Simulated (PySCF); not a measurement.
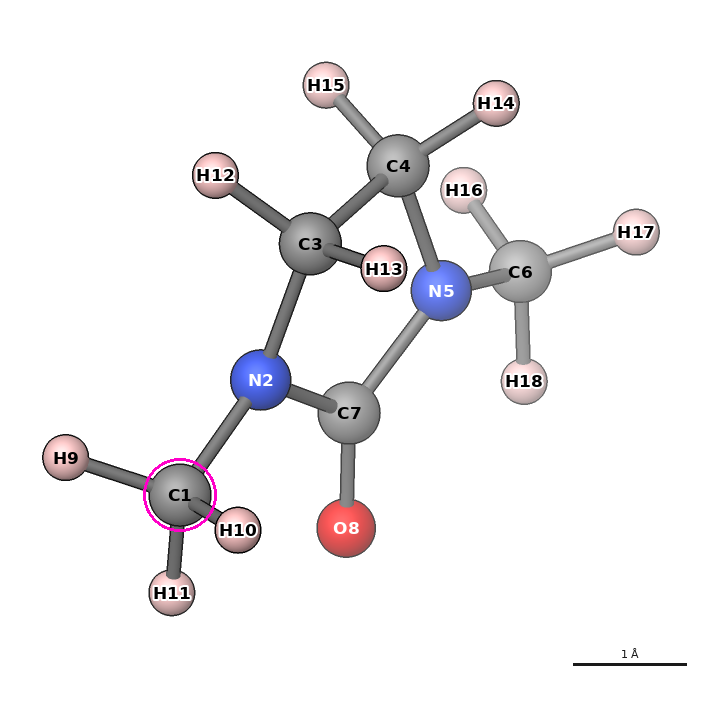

Orthographic view. Atoms fade into the background with distance from the viewer. The computed structure is the end point of a PBE0-D3(BJ)/def2-SVP optimisation. No frequency run is at hand to confirm it as a minimum.

**Name the neighbours of the circled atom.**

The circled atom is C1; it is bonded to N2, H9, H10, H11.

**Of C1 and H11, which is nearer the viewer?**

C1; the bond to H11 points away from the viewer, so it looks shorter than its 1.10 Å.

**Which two atoms are farthest apart in space?**

H9 and H17, 6.39 Å.

**What is the shortest path along bonds from the circled atom to C4?**

C1–N2–C3–C4, 3 bonds; through space the two are 3.70 Å apart.

Cost: the PBE0-D3(BJ)/def2-SVP geometry optimisation behind this (18 atoms in its input) took 45 s of wall time on one thread (processor not recorded).
